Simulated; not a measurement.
# Structure: 2H-LaBr₂ bilayer

2H-LaBr₂ bilayer; a = 4.078 Å in the plane. The picture shows the structure after relaxing cell and atoms with PBE with D3(BJ) dispersion.

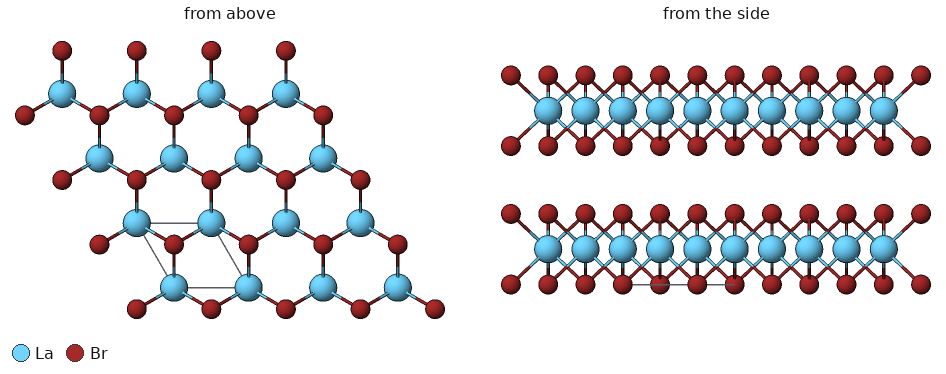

Two layers lie on one another. The gap between them, from the highest nuclei of one to the lowest of the next, measures 3.71 Å, and no bonds cross it. Atoms on its two sides lie straight above one another. Around each La lie six Br, at the corners of a trigonal prism, 3.04–3.05 Å away. Seen from above, the lower neighbours of La hide right under the upper ones, as in any trigonal prism that stands upright.

Cost of the run (cell relaxation, PBE-D3(BJ), spin-polarised, LaBr2, 6 atoms, k-mesh 12×12×1, cutoff 420 eV): 6 min of wall time on 4 threads of Intel Xeon Platinum 8259CL at 2.50GHz (Skylake/Cascade Lake), shared host.
